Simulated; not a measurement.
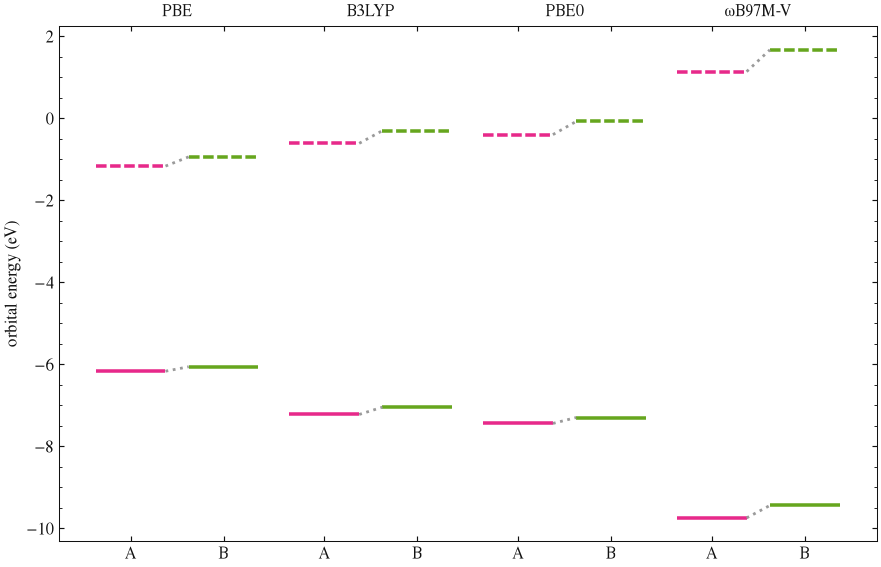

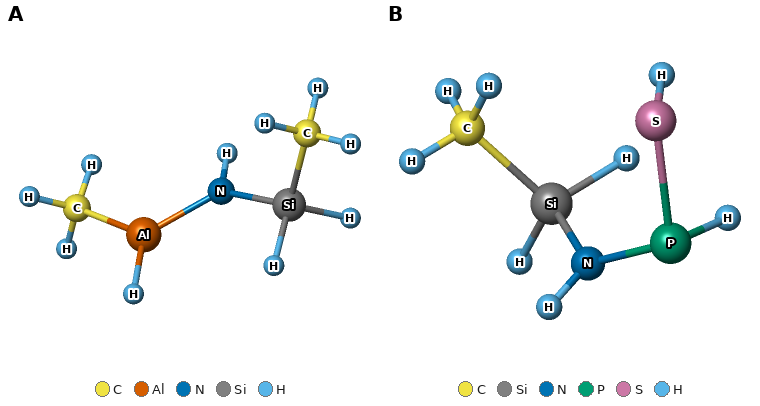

One change: A, C₂H₁₀AlNSi (SMILES [CH3][AlH][NH][SiH2]C), becomes B, CH₈NPSSi (SMILES C[SiH2]NPS). CH₄Al (bound through Al) on N is replaced by PH₂S (bound through P). HOMO (solid) and LUMO (dashed) computed in def2-TZVPP at PBE0-D4/def2-TZVP geometries, both minima by their frequencies, gas phase. Empty levels above zero depend strongly on the basis.

Question: What does the change do to HOMO and LUMO?

Answer: PBE: the HOMO rises by 0.11 eV, the LUMO rises by 0.23 eV, and the separation goes from 5.00 to 5.12 eV. B3LYP: the HOMO rises by 0.18 eV, the LUMO rises by 0.31 eV, and the separation goes from 6.61 to 6.74 eV. PBE0: the HOMO rises by 0.14 eV, the LUMO rises by 0.32 eV, and the separation goes from 7.04 to 7.22 eV. ωB97M-V: the HOMO rises by 0.30 eV, the LUMO rises by 0.53 eV, and the separation goes from 10.88 to 11.11 eV.

Question: Do the functionals agree on the effect?

Answer: They agree on the direction for both levels; the HOMO shift lies between 0.11 and 0.30 eV and the LUMO shift between 0.23 and 0.53 eV, while the separations themselves differ by up to 6.0 eV between functionals.

Caveats: one conformer of each flexible molecule.
